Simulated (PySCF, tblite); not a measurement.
# C₂H₇NO, a complex of two parts: infrared bands, NMR shifts and interaction energy, part 2 of 3

tblite 0.8.0 and PySCF 2.14.0. Atoms count from 0, parts from 1.

### Step 5. Counterpoise and decomposition: PBE0-D3(BJ)/def2-TZVP

The job: settings as JSON, then the geometry in Å.

```
{"job": {"kind": "inter", "xc": "PBE0", "basis": "def2-TZVP", "disp": "d3bj", "pairs": false}, "charge": 0, "multiplicity": 1, "parts": [{"atoms": "0-3", "charge": 0, "multiplicity": 1}, {"atoms": "4-10", "charge": 0, "multiplicity": 1}]}
C     -0.202126     0.184577     0.130124
O      0.934263     0.549928     0.061207
H     -0.816532    -0.013241    -0.762459
H     -0.707167     0.023799     1.099627
C     -1.335806     1.475222    -3.514956
N     -0.625572     0.288244    -3.065405
H     -0.909235     1.945209    -4.411564
H     -2.369471     1.203067    -3.728556
H     -1.330738     2.208976    -2.709196
H     -0.605056    -0.407533    -3.804589
H      0.337456     0.524507    -2.845108
```

Level: PBE0-D3(BJ)/def2-TZVP interaction energy, counterpoise and uncorrected, gas phase.

Standard output:

```text
part 1, own basis, geometry of the cluster
coarse grid: 3416 points
cycle   1  E = -114.3205943812  dE =  2.250e-01  |g| = 7.090e-01  |ddm| = 1.441e+00
cycle   2  E = -113.9339892371  dE =  3.866e-01  |g| = 1.573e+00  |ddm| = 1.738e+00
cycle   3  E = -114.4201421865  dE = -4.862e-01  |g| = 3.612e-02  |ddm| = 1.352e+00
cycle   4  E = -114.4203385041  dE = -1.963e-04  |g| = 2.478e-02  |ddm| = 4.897e-02
cycle   5  E = -114.4204692492  dE = -1.307e-04  |g| = 5.595e-03  |ddm| = 1.522e-02
cycle   6  E = -114.4204752400  dE = -5.991e-06  |g| = 1.268e-03  |ddm| = 5.101e-03
final grid: 33160 points
cycle   7  E = -114.4186232273  dE =  5.286e-07  |g| = 1.043e-02  |ddm| = 1.756e-02
cycle   8  E = -114.4185611590  dE =  6.207e-05  |g| = 2.118e-02  |ddm| = 1.425e-02
cycle   9  E = -114.4186423319  dE = -8.117e-05  |g| = 7.216e-04  |ddm| = 1.071e-02
cycle  10  E = -114.4186424416  dE = -1.097e-07  |g| = 1.162e-04  |ddm| = 6.167e-04
cycle  11  E = -114.4186424446  dE = -3.042e-09  |g| = 1.433e-05  |ddm| = 7.195e-05
cycle  12  E = -114.4186424447  dE = -4.587e-11  |g| = 1.525e-06  |ddm| = 1.806e-05
converged SCF energy = -114.4186424447

part 2, own basis, geometry of the cluster
coarse grid: 5248 points
cycle   1  E = -95.7562081421  dE = -1.167e-02  |g| = 3.421e-01  |ddm| = 1.594e+00
cycle   2  E = -95.7425829537  dE =  1.363e-02  |g| = 4.363e-01  |ddm| = 5.396e-01
cycle   3  E = -95.7840425096  dE = -4.146e-02  |g| = 3.229e-02  |ddm| = 2.923e-01
cycle   4  E = -95.7842118585  dE = -1.693e-04  |g| = 1.414e-02  |ddm| = 2.289e-02
cycle   5  E = -95.7842523597  dE = -4.050e-05  |g| = 3.289e-03  |ddm| = 8.383e-03
cycle   6  E = -95.7842547725  dE = -2.413e-06  |g| = 2.703e-04  |ddm| = 1.973e-03
final grid: 49064 points
cycle   7  E = -95.7771510845  dE = -2.389e-05  |g| = 6.325e-03  |ddm| = 2.111e-02
cycle   8  E = -95.7771468695  dE =  4.215e-06  |g| = 7.690e-03  |ddm| = 8.416e-03
cycle   9  E = -95.7771599482  dE = -1.308e-05  |g| = 5.213e-04  |ddm| = 4.717e-03
cycle  10  E = -95.7771599973  dE = -4.901e-08  |g| = 1.857e-04  |ddm| = 3.468e-04
cycle  11  E = -95.7771600044  dE = -7.123e-09  |g| = 2.402e-05  |ddm| = 9.678e-05
cycle  12  E = -95.7771600045  dE = -1.320e-10  |g| = 2.573e-06  |ddm| = 2.128e-05
converged SCF energy = -95.7771600045

part 1, own basis, relaxed alone
coarse grid: 3416 points
cycle   1  E = -114.3216685725  dE =  2.305e-01  |g| = 7.060e-01  |ddm| = 1.446e+00
cycle   2  E = -113.9436918251  dE =  3.780e-01  |g| = 1.560e+00  |ddm| = 1.706e+00
cycle   3  E = -114.4201119349  dE = -4.764e-01  |g| = 3.595e-02  |ddm| = 1.321e+00
cycle   4  E = -114.4203078372  dE = -1.959e-04  |g| = 2.461e-02  |ddm| = 4.842e-02
cycle   5  E = -114.4204368954  dE = -1.291e-04  |g| = 5.482e-03  |ddm| = 1.518e-02
cycle   6  E = -114.4204426610  dE = -5.766e-06  |g| = 1.225e-03  |ddm| = 4.990e-03
final grid: 33160 points
cycle   7  E = -114.4185515498  dE = -3.384e-07  |g| = 1.030e-02  |ddm| = 1.812e-02
cycle   8  E = -114.4184919249  dE =  5.962e-05  |g| = 2.081e-02  |ddm| = 1.396e-02
cycle   9  E = -114.4185701570  dE = -7.823e-05  |g| = 7.127e-04  |ddm| = 1.049e-02
cycle  10  E = -114.4185702642  dE = -1.072e-07  |g| = 1.164e-04  |ddm| = 6.096e-04
cycle  11  E = -114.4185702672  dE = -3.037e-09  |g| = 1.481e-05  |ddm| = 7.475e-05
cycle  12  E = -114.4185702673  dE = -4.837e-11  |g| = 1.561e-06  |ddm| = 1.882e-05
converged SCF energy = -114.4185702673

part 2, own basis, relaxed alone
coarse grid: 5248 points
cycle   1  E = -95.7561600616  dE = -8.528e-03  |g| = 3.428e-01  |ddm| = 1.594e+00
cycle   2  E = -95.7424393551  dE =  1.372e-02  |g| = 4.374e-01  |ddm| = 5.408e-01
cycle   3  E = -95.7840977547  dE = -4.166e-02  |g| = 3.213e-02  |ddm| = 2.931e-01
cycle   4  E = -95.7842654006  dE = -1.676e-04  |g| = 1.408e-02  |ddm| = 2.283e-02
cycle   5  E = -95.7843055551  dE = -4.015e-05  |g| = 3.279e-03  |ddm| = 8.352e-03
cycle   6  E = -95.7843079505  dE = -2.395e-06  |g| = 2.700e-04  |ddm| = 1.969e-03
final grid: 49064 points
cycle   7  E = -95.7771541776  dE = -2.385e-05  |g| = 6.269e-03  |ddm| = 2.255e-02
cycle   8  E = -95.7771500846  dE =  4.093e-06  |g| = 7.600e-03  |ddm| = 8.338e-03
cycle   9  E = -95.7771628802  dE = -1.280e-05  |g| = 5.144e-04  |ddm| = 4.671e-03
cycle  10  E = -95.7771629277  dE = -4.750e-08  |g| = 1.863e-04  |ddm| = 3.427e-04
cycle  11  E = -95.7771629349  dE = -7.156e-09  |g| = 2.352e-05  |ddm| = 9.748e-05
cycle  12  E = -95.7771629350  dE = -1.241e-10  |g| = 2.484e-06  |ddm| = 2.309e-05
converged SCF energy = -95.7771629350

cluster
final grid: 82224 points
cycle   1  E = -210.2001044923  dE = -2.933e-03  |g| = 2.712e-02  |ddm| = 2.959e-01
cycle   2  E = -210.1998326601  dE =  2.718e-04  |g| = 4.948e-02  |ddm| = 5.318e-02
cycle   3  E = -210.2002797432  dE = -4.471e-04  |g| = 5.039e-03  |ddm| = 2.778e-02
cycle   4  E = -210.2002839320  dE = -4.189e-06  |g| = 2.410e-03  |ddm| = 5.213e-03
cycle   5  E = -210.2002850760  dE = -1.144e-06  |g| = 5.084e-04  |ddm| = 1.776e-03
cycle   6  E = -210.2002851371  dE = -6.114e-08  |g| = 9.141e-05  |ddm| = 5.759e-04
cycle   7  E = -210.2002851390  dE = -1.837e-09  |g| = 2.856e-05  |ddm| = 1.017e-04
cycle   8  E = -210.2002851392  dE = -1.900e-10  |g| = 5.577e-06  |ddm| = 2.436e-05
converged SCF energy = -210.2002851392

part 1 in the basis of the cluster
final grid: 82224 points
cycle   1  E = -114.4188440098  dE = -2.023e-04  |g| = 1.676e-03  |ddm| = 1.611e-01
cycle   2  E = -114.4188452766  dE = -1.267e-06  |g| = 1.891e-03  |ddm| = 1.141e-02
cycle   3  E = -114.4188458210  dE = -5.444e-07  |g| = 7.887e-04  |ddm| = 1.619e-03
cycle   4  E = -114.4188459361  dE = -1.151e-07  |g| = 1.382e-04  |ddm| = 7.026e-04
cycle   5  E = -114.4188459405  dE = -4.357e-09  |g| = 8.160e-06  |ddm| = 9.985e-05
cycle   6  E = -114.4188459405  dE = -2.376e-11  |g| = 2.742e-06  |ddm| = 1.594e-05
converged SCF energy = -114.4188459405

part 2 in the basis of the cluster
final grid: 82224 points
cycle   1  E = -95.7776050461  dE = -4.453e-04  |g| = 3.281e-03  |ddm| = 1.585e-01
cycle   2  E = -95.7776093768  dE = -4.331e-06  |g| = 3.114e-03  |ddm| = 1.126e-02
cycle   3  E = -95.7776113183  dE = -1.942e-06  |g| = 7.642e-04  |ddm| = 2.259e-03
cycle   4  E = -95.7776114556  dE = -1.373e-07  |g| = 1.105e-04  |ddm| = 7.978e-04
cycle   5  E = -95.7776114586  dE = -2.991e-09  |g| = 2.546e-05  |ddm| = 8.721e-05
cycle   6  E = -95.7776114587  dE = -1.488e-10  |g| = 8.356e-06  |ddm| = 2.653e-05
converged SCF energy = -95.7776114587

Interaction energy (kcal/mol)
  counterpoise       -3.275
  uncorrected        -3.687
  dispersion part    -0.873
  deformation        -0.043
  binding            -3.318

Decomposition of the uncorrected value (kcal/mol)
  electrostatic      -5.284
  Pauli               4.424
  orbital            -1.954
  dispersion         -0.873

Charge of each part in the cluster: -0.012 0.012
```

Run time: 39 s. Hardware: 1 thread of AMD EPYC, shared host; peak memory 0.55 GiB.

Contacts at this geometry (a selection, picked against the atoms' radii; other short pairs can be missing):

| atoms | distance (Å) | kind (by distance and angle) | angle (°) |
| --- | --- | --- | --- |
| H2···N5 | 2.33 | weak hydrogen bond | 137 |

The decomposition goes in steps from the parts' own densities: electrostatics between them unchanged, then the rise on making their orbitals orthogonal (called Pauli here; it holds the exchange-correlation between the parts too, so it can be small or negative at long range), then orbital relaxation, then the dispersion term. Charges of the parts share the cluster's density out in proportion to the parts' own densities.

The SCF energies in the log hold no dispersion term; the tabulated energies do.

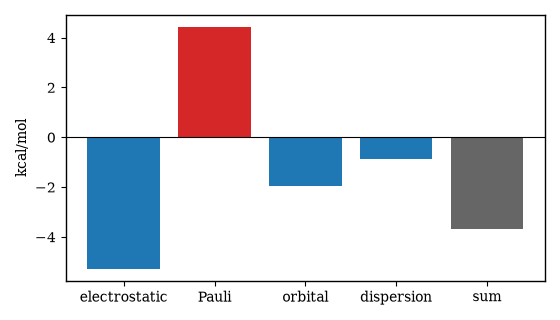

The terms of the uncorrected interaction energy.

The parts:

| part | SMILES | deformation (kcal/mol) | HOMO alone (eV) | charge in the cluster (e) |
| --- | --- | --- | --- | --- |
| 1 | C=O | -0.05 | -7.82 | -0.012 |
| 2 | CN | 0.00 | -6.76 | 0.012 |

A deformation below zero shows that the part was relaxed at another level.

### Step 6. Interaction energy: wB97X-D3(BJ)/def2-TZVP

Same as in step 5 but for these lines:

```diff
@@ -1,2 +1,2 @@
-{"job": {"kind": "inter", "xc": "PBE0", "basis": "def2-TZVP", "disp": "d3bj", "pairs": false}, "charge": 0, "multiplicity": 1, "parts": [{"atoms": "0-3", "charge": 0, "multiplicity": 1}, {"atoms": "4-10", "charge": 0, "multiplicity": 1}]}
+{"job": {"kind": "inter", "xc": "wB97X-D3(BJ)", "basis": "def2-TZVP"}, "charge": 0, "multiplicity": 1, "parts": [{"atoms": "0-3", "charge": 0, "multiplicity": 1}, {"atoms": "4-10", "charge": 0, "multiplicity": 1}]}
 C     -0.202126     0.184577     0.130124
```

Level: wB97X-D3(BJ)/def2-TZVP interaction energy, counterpoise and uncorrected, gas phase.

Standard output:

```text
part 1, own basis, geometry of the cluster
coarse grid: 3416 points
cycle   1  E = -114.4584942506  dE =  2.163e-01  |g| = 7.558e-01  |ddm| = 1.417e+00
cycle   2  E = -114.3489559964  dE =  1.095e-01  |g| = 1.145e+00  |ddm| = 9.975e-01
cycle   3  E = -114.5766154521  dE = -2.277e-01  |g| = 3.888e-02  |ddm| = 5.982e-01
cycle   4  E = -114.5769555348  dE = -3.401e-04  |g| = 1.404e-02  |ddm| = 3.254e-02
cycle   5  E = -114.5770078230  dE = -5.229e-05  |g| = 4.389e-03  |ddm| = 1.628e-02
cycle   6  E = -114.5770148640  dE = -7.041e-06  |g| = 1.196e-03  |ddm| = 5.772e-03
final grid: 33160 points
cycle   7  E = -114.5766726135  dE = -1.121e-05  |g| = 4.770e-03  |ddm| = 1.401e-02
cycle   8  E = -114.5766697992  dE =  2.814e-06  |g| = 6.359e-03  |ddm| = 4.349e-03
cycle   9  E = -114.5766763122  dE = -6.513e-06  |g| = 1.275e-04  |ddm| = 2.845e-03
cycle  10  E = -114.5766763225  dE = -1.038e-08  |g| = 6.220e-05  |ddm| = 3.078e-04
cycle  11  E = -114.5766763239  dE = -1.362e-09  |g| = 1.722e-05  |ddm| = 1.156e-04
cycle  12  E = -114.5766763240  dE = -1.368e-10  |g| = 3.470e-06  |ddm| = 4.558e-05
converged SCF energy = -114.5766763240

part 2, own basis, geometry of the cluster
coarse grid: 5248 points
cycle   1  E = -95.9256345054  dE =  1.313e-02  |g| = 2.712e-01  |ddm| = 1.597e+00
cycle   2  E = -95.9349757675  dE = -9.341e-03  |g| = 2.109e-01  |ddm| = 2.889e-01
cycle   3  E = -95.9431738284  dE = -8.198e-03  |g| = 2.830e-02  |ddm| = 1.077e-01
cycle   4  E = -95.9433511899  dE = -1.774e-04  |g| = 5.567e-03  |ddm| = 2.249e-02
cycle   5  E = -95.9433621806  dE = -1.099e-05  |g| = 1.247e-03  |ddm| = 9.305e-03
cycle   6  E = -95.9433628165  dE = -6.359e-07  |g| = 5.008e-04  |ddm| = 2.443e-03
final grid: 49064 points
cycle   7  E = -95.9349195063  dE = -2.146e-05  |g| = 2.435e-03  |ddm| = 1.419e-02
cycle   8  E = -95.9349203257  dE = -8.194e-07  |g| = 1.718e-03  |ddm| = 2.439e-03
cycle   9  E = -95.9349209482  dE = -6.224e-07  |g| = 1.860e-04  |ddm| = 9.443e-04
cycle  10  E = -95.9349209614  dE = -1.320e-08  |g| = 1.100e-04  |ddm| = 2.778e-04
cycle  11  E = -95.9349209645  dE = -3.127e-09  |g| = 2.300e-05  |ddm| = 9.439e-05
cycle  12  E = -95.9349209650  dE = -4.721e-10  |g| = 6.143e-06  |ddm| = 7.942e-05
converged SCF energy = -95.9349209650

part 1, own basis, relaxed alone
coarse grid: 3416 points
cycle   1  E = -114.4598101979  dE =  2.227e-01  |g| = 7.522e-01  |ddm| = 1.421e+00
cycle   2  E = -114.3534583360  dE =  1.064e-01  |g| = 1.135e+00  |ddm| = 9.844e-01
cycle   3  E = -114.5765234124  dE = -2.231e-01  |g| = 3.845e-02  |ddm| = 5.878e-01
cycle   4  E = -114.5768564191  dE = -3.330e-04  |g| = 1.384e-02  |ddm| = 3.196e-02
cycle   5  E = -114.5769073637  dE = -5.094e-05  |g| = 4.333e-03  |ddm| = 1.593e-02
cycle   6  E = -114.5769142119  dE = -6.848e-06  |g| = 1.176e-03  |ddm| = 5.616e-03
final grid: 33160 points
cycle   7  E = -114.5765496544  dE = -1.160e-05  |g| = 4.700e-03  |ddm| = 1.446e-02
cycle   8  E = -114.5765469923  dE =  2.662e-06  |g| = 6.232e-03  |ddm| = 4.233e-03
cycle   9  E = -114.5765532379  dE = -6.246e-06  |g| = 1.307e-04  |ddm| = 2.787e-03
cycle  10  E = -114.5765532483  dE = -1.039e-08  |g| = 6.119e-05  |ddm| = 3.124e-04
cycle  11  E = -114.5765532496  dE = -1.309e-09  |g| = 1.688e-05  |ddm| = 1.155e-04
cycle  12  E = -114.5765532497  dE = -1.307e-10  |g| = 3.564e-06  |ddm| = 4.500e-05
converged SCF energy = -114.5765532497

part 2, own basis, relaxed alone
coarse grid: 5248 points
cycle   1  E = -95.9255994123  dE =  1.675e-02  |g| = 2.714e-01  |ddm| = 1.598e+00
cycle   2  E = -95.9349174626  dE = -9.318e-03  |g| = 2.112e-01  |ddm| = 2.890e-01
cycle   3  E = -95.9431380560  dE = -8.221e-03  |g| = 2.812e-02  |ddm| = 1.078e-01
cycle   4  E = -95.9433137664  dE = -1.757e-04  |g| = 5.547e-03  |ddm| = 2.244e-02
cycle   5  E = -95.9433246944  dE = -1.093e-05  |g| = 1.240e-03  |ddm| = 9.276e-03
cycle   6  E = -95.9433253273  dE = -6.330e-07  |g| = 4.989e-04  |ddm| = 2.444e-03
final grid: 49064 points
cycle   7  E = -95.9349027781  dE = -2.109e-05  |g| = 2.405e-03  |ddm| = 1.440e-02
cycle   8  E = -95.9349035617  dE = -7.836e-07  |g| = 1.684e-03  |ddm| = 2.508e-03
cycle   9  E = -95.9349041602  dE = -5.985e-07  |g| = 1.824e-04  |ddm| = 9.448e-04
cycle  10  E = -95.9349041721  dE = -1.193e-08  |g| = 1.060e-04  |ddm| = 2.998e-04
cycle  11  E = -95.9349041749  dE = -2.821e-09  |g| = 2.155e-05  |ddm| = 9.766e-05
cycle  12  E = -95.9349041753  dE = -4.071e-10  |g| = 5.840e-06  |ddm| = 7.877e-05
converged SCF energy = -95.9349041753

cluster
final grid: 82224 points
cycle   1  E = -210.5151664978  dE = -2.589e-03  |g| = 2.174e-02  |ddm| = 2.328e-01
cycle   2  E = -210.5153281851  dE = -1.617e-04  |g| = 2.012e-02  |ddm| = 5.939e-02
cycle   3  E = -210.5154022799  dE = -7.409e-05  |g| = 5.445e-03  |ddm| = 1.462e-02
cycle   4  E = -210.5154147823  dE = -1.250e-05  |g| = 1.855e-03  |ddm| = 1.613e-02
cycle   5  E = -210.5154157794  dE = -9.971e-07  |g| = 5.283e-04  |ddm| = 3.283e-03
cycle   6  E = -210.5154158872  dE = -1.078e-07  |g| = 1.186e-04  |ddm| = 1.367e-03
cycle   7  E = -210.5154158978  dE = -1.060e-08  |g| = 3.030e-05  |ddm| = 5.464e-04
cycle   8  E = -210.5154158985  dE = -7.498e-10  |g| = 1.408e-05  |ddm| = 1.097e-04
converged SCF energy = -210.5154158985

part 1 in the basis of the cluster
final grid: 82224 points
cycle   1  E = -114.5768907025  dE = -2.150e-04  |g| = 3.748e-03  |ddm| = 1.462e-01
cycle   2  E = -114.5769026425  dE = -1.194e-05  |g| = 1.164e-03  |ddm| = 2.748e-02
cycle   3  E = -114.5769034788  dE = -8.363e-07  |g| = 1.214e-03  |ddm| = 7.067e-03
cycle   4  E = -114.5769037453  dE = -2.665e-07  |g| = 9.813e-05  |ddm| = 9.500e-04
cycle   5  E = -114.5769037533  dE = -8.027e-09  |g| = 3.414e-05  |ddm| = 3.488e-04
cycle   6  E = -114.5769037538  dE = -5.153e-10  |g| = 7.006e-06  |ddm| = 7.836e-05
converged SCF energy = -114.5769037538

part 2 in the basis of the cluster
final grid: 82224 points
cycle   1  E = -95.9353457886  dE = -4.256e-04  |g| = 5.671e-03  |ddm| = 1.373e-01
cycle   2  E = -95.9353758474  dE = -3.006e-05  |g| = 1.818e-03  |ddm| = 2.467e-02
cycle   3  E = -95.9353791135  dE = -3.266e-06  |g| = 1.332e-03  |ddm| = 7.059e-03
cycle   4  E = -95.9353795756  dE = -4.621e-07  |g| = 1.535e-04  |ddm| = 1.293e-03
cycle   5  E = -95.9353796028  dE = -2.721e-08  |g| = 4.745e-05  |ddm| = 6.786e-04
cycle   6  E = -95.9353796037  dE = -8.769e-10  |g| = 1.347e-05  |ddm| = 8.833e-05
converged SCF energy = -95.9353796037

Interaction energy (kcal/mol)
  counterpoise       -3.073
  uncorrected        -3.504
  dispersion part    -1.107
  deformation        -0.087
  binding            -3.160

Decomposition of the uncorrected value (kcal/mol)
  electrostatic      -5.392
  Pauli               4.776
  orbital            -1.781
  dispersion         -1.107

Charge of each part in the cluster: -0.010 0.010
```

Run time: 62 s. Hardware: 1 thread of AMD EPYC, shared host; peak memory 0.6 GiB.

Counterpoise interaction energy: -3.07 kcal/mol.

### Step 7. Shielding tensors: PBE0/IGLO-II

Same as in step 6 but for these lines:

```diff
@@ -1,2 +1,2 @@
-{"job": {"kind": "inter", "xc": "wB97X-D3(BJ)", "basis": "def2-TZVP"}, "charge": 0, "multiplicity": 1, "parts": [{"atoms": "0-3", "charge": 0, "multiplicity": 1}, {"atoms": "4-10", "charge": 0, "multiplicity": 1}]}
+{"job": {"kind": "nmr", "xc": "PBE0", "basis": "IGLO-II", "pop": false, "scf": {"conv": 1e-08}, "grid": 3}, "charge": 0, "multiplicity": 1, "parts": [{"atoms": "0-3", "charge": 0, "multiplicity": 1}, {"atoms": "4-10", "charge": 0, "multiplicity": 1}]}
 C     -0.202126     0.184577     0.130124
```

Level: GIAO PBE0/IGLO-II NMR shielding, non-relativistic, gas phase.

Standard output:

```text
final grid: 124880 points
cycle   1  E = -210.0543143980  dE =  2.248e-01  |g| = 7.768e-01  |ddm| = 2.189e+00
cycle   2  E = -209.6852172233  dE =  3.691e-01  |g| = 1.584e+00  |ddm| = 1.653e+00
cycle   3  E = -210.1713598179  dE = -4.861e-01  |g| = 1.253e-01  |ddm| = 1.247e+00
cycle   4  E = -210.1738411194  dE = -2.481e-03  |g| = 7.213e-02  |ddm| = 1.205e-01
cycle   5  E = -210.1748347799  dE = -9.937e-04  |g| = 1.223e-02  |ddm| = 4.568e-02
cycle   6  E = -210.1748619971  dE = -2.722e-05  |g| = 4.172e-03  |ddm| = 8.231e-03
cycle   7  E = -210.1748653775  dE = -3.380e-06  |g| = 9.720e-04  |ddm| = 2.815e-03
cycle   8  E = -210.1748655563  dE = -1.789e-07  |g| = 2.436e-04  |ddm| = 9.464e-04
cycle   9  E = -210.1748655686  dE = -1.227e-08  |g| = 4.083e-05  |ddm| = 1.637e-04
cycle  10  E = -210.1748655689  dE = -3.394e-10  |g| = 9.321e-06  |ddm| = 5.052e-05
converged SCF energy = -210.1748655689

GIAO shielding tensors (ppm)
atom      isotropic    diamagn.    paramagn.     s11        s22        s33       span
  0 C      -19.316     247.941    -267.258   -100.171    -64.274    106.496    206.667
  1 O     -426.346     400.414    -826.760  -1206.877   -495.618    423.459   1630.336
  2 H       21.384      30.530      -9.146     18.715     19.210     26.229      7.514
  3 H       21.875      30.096      -8.221     19.987     22.186     23.450      3.463
  4 C      157.311     236.227     -78.916    136.566    148.061    187.305     50.739
  5 N      245.818     304.533     -58.715    215.389    248.378    273.688     58.299
  6 H       29.313      25.684       3.629     24.424     27.536     35.978     11.554
  7 H       29.646      27.460       2.186     25.616     27.950     35.371      9.755
  8 H       29.684      28.886       0.798     25.849     28.382     34.821      8.972
  9 H       31.936      30.751       1.185     24.946     29.902     40.961     16.015
 10 H       31.259      32.091      -0.832     25.261     27.781     40.735     15.474

== part 1 alone, relaxed ==
final grid: 47816 points
cycle   1  E = -114.3018296429  dE =  2.362e-01  |g| = 7.193e-01  |ddm| = 1.447e+00
cycle   2  E = -113.9183107435  dE =  3.835e-01  |g| = 1.577e+00  |ddm| = 1.659e+00
cycle   3  E = -114.4031417857  dE = -4.848e-01  |g| = 3.584e-02  |ddm| = 1.273e+00
cycle   4  E = -114.4033258391  dE = -1.841e-04  |g| = 2.413e-02  |ddm| = 4.305e-02
cycle   5  E = -114.4034473264  dE = -1.215e-04  |g| = 5.682e-03  |ddm| = 1.397e-02
cycle   6  E = -114.4034534244  dE = -6.098e-06  |g| = 1.249e-03  |ddm| = 4.836e-03
cycle   7  E = -114.4034537253  dE = -3.009e-07  |g| = 8.288e-05  |ddm| = 1.232e-03
cycle   8  E = -114.4034537266  dE = -1.274e-09  |g| = 1.680e-05  |ddm| = 8.115e-05
converged SCF energy = -114.4034537266

GIAO shielding tensors (ppm)
atom      isotropic    diamagn.    paramagn.     s11        s22        s33       span
  0 C       -8.919     246.163    -255.082    -94.621    -36.429    104.293    198.915
  1 O     -437.432     397.940    -835.372  -1219.549   -507.205    414.458   1634.008
  2 H       22.159      28.822      -6.663     21.313     22.433     22.731      1.418
  3 H       22.161      28.824      -6.664     21.325     22.430     22.727      1.401

== part 2 alone, relaxed ==
final grid: 77064 points
cycle   1  E = -95.7392069828  dE = -3.926e-03  |g| = 3.375e-01  |ddm| = 1.637e+00
cycle   2  E = -95.7288749465  dE =  1.033e-02  |g| = 4.135e-01  |ddm| = 5.485e-01
cycle   3  E = -95.7655493880  dE = -3.667e-02  |g| = 3.264e-02  |ddm| = 2.779e-01
cycle   4  E = -95.7657095838  dE = -1.602e-04  |g| = 1.335e-02  |ddm| = 2.427e-02
cycle   5  E = -95.7657451376  dE = -3.555e-05  |g| = 3.290e-03  |ddm| = 8.280e-03
cycle   6  E = -95.7657474957  dE = -2.358e-06  |g| = 2.494e-04  |ddm| = 2.064e-03
cycle   7  E = -95.7657475105  dE = -1.480e-08  |g| = 4.713e-05  |ddm| = 2.590e-04
cycle   8  E = -95.7657475111  dE = -5.898e-10  |g| = 5.186e-06  |ddm| = 5.355e-05
converged SCF energy = -95.7657475111

GIAO shielding tensors (ppm)
atom      isotropic    diamagn.    paramagn.     s11        s22        s33       span
  0 C      156.235     241.627     -85.392    134.539    147.084    187.083     52.544
  1 N      245.913     313.098     -67.186    213.362    248.626    275.749     62.387
  2 H       29.248      29.738      -0.489     24.301     27.613     35.831     11.530
  3 H       29.517      29.632      -0.114     25.614     27.890     35.048      9.435
  4 H       29.514      29.634      -0.120     25.601     27.890     35.051      9.451
  5 H       31.963      30.998       0.966     24.999     30.020     40.871     15.871
  6 H       31.963      30.999       0.964     24.991     30.028     40.870     15.878
```

It took 32 s on 1 thread of AMD EPYC, shared host; peak memory 0.6 GiB.

In short: δ C0 208.3, C4 31.7, O1 762.5, N5 21.3, H2 10.72, H3 10.23 ppm.

(Part 2 of 3 ends here.)
